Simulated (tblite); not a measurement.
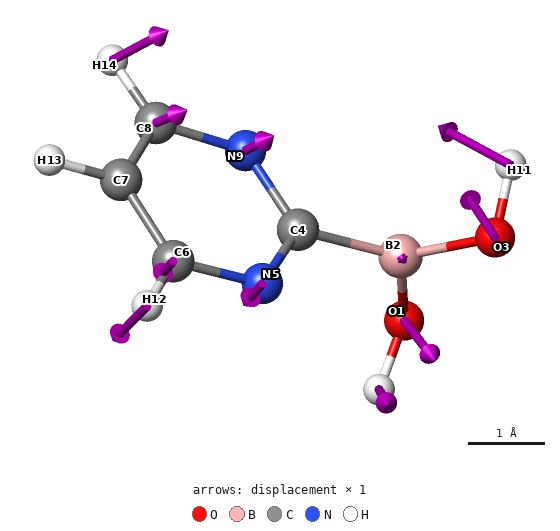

This is a relaxation of C$_{4}$H$_{5}$BN$_{2}$O$_{2}$. The starting structure is drawn; purple arrows show the displacements, at their true length. The two geometries are superimposed by the best rigid fit.

A ball-and-stick model, seen at a tilt.

All numbers below come from GFN2-xTB geometry optimisation, gas phase (tblite 0.8.0). 

**Describe the change and its energy.**

An H atom moves most after the best rigid fit: 1.51 Å. By element the largest moves are H 1.51 Å, O 1.46 Å, N 0.66 Å, C 0.66 Å, B 0.13 Å. Some distances before and after: B–O 1.478 → 1.344 Å, B–C 1.565 → 1.607 Å, C–N 1.363 → 1.321 Å, H–O 0.995 → 0.959 Å. Bond angles that change, for instance: B–O–H 104.5° → 113.3°, C–C–C 123.2° → 115.8°, N–C–C 116.3° → 122.2°. Among other motions, torsion angles change about B–C by about 105°, B–O by about 75°, B–O by about 70°. Over 103 geometry steps the energy falls by 178.1 kJ/mol. The run took 0.5 s on 1 thread of Arm Neoverse V2, on a shared host.
